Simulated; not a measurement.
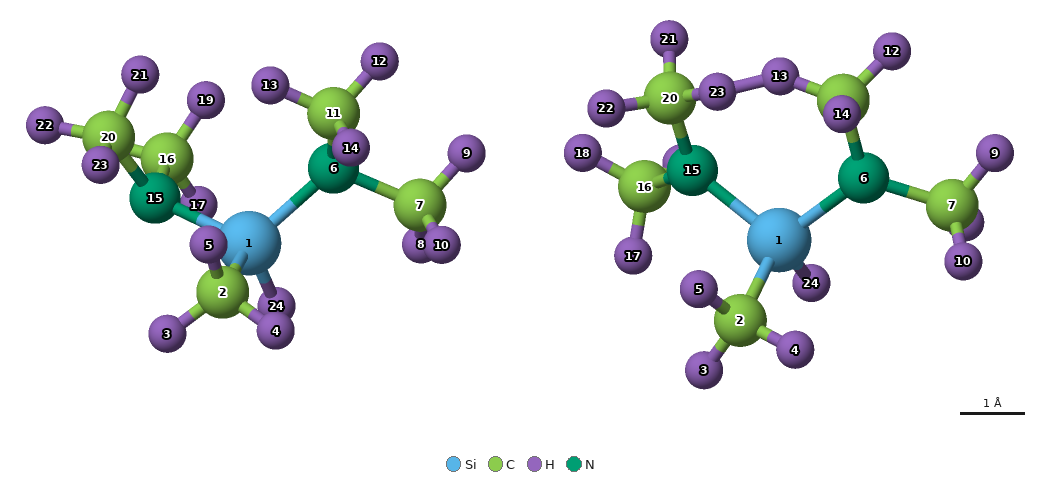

Two geometries of C₅H₁₆N₂Si, drawn at one scale. One is the start of a relaxation, the other its converged end. A ball-and-stick model, seen at a tilt.

Method: RKS r2SCAN-D4/STO-3G. (no spin polarisation; force threshold 0.02 eV/Å; at most 40 steps)

**Which of the two is the end point?**

The left one is the relaxed one. The run prepares the start of a later molecular dynamics calculation, from a guessed geometry. Over 17 geometry steps the energy falls by 211.1 kJ/mol. Largest force component: 2.9 eV/Å at the start, 0.013 eV/Å at the end. The atom that moves furthest after the best rigid fit is H23 (1.92 Å). Largest moves by element: H 1.92 Å, C 0.90 Å, N 0.56 Å, Si 0.23 Å. Some distances before and after: H13–H23 1.021 → 2.967 Å, Si1–N15 1.819 → 1.773 Å, Si1–N6 1.820 → 1.787 Å, N15–C16 1.470 → 1.497 Å. Among the angles between lasting bonds that change: C16–N15–C20 120.0° → 109.1°, Si1–N15–C16 120.0° → 113.2°, Si1–N6–C7 120.0° → 114.5°. Among other motions, groups turn about Si1–C2 by about 25°. The run took 4.5 min on 1 thread of Arm Neoverse V1 (shared host), peak memory 0.19 GiB.

Limits of the set-up: STO-3G is a minimal basis, so the numbers are rough.
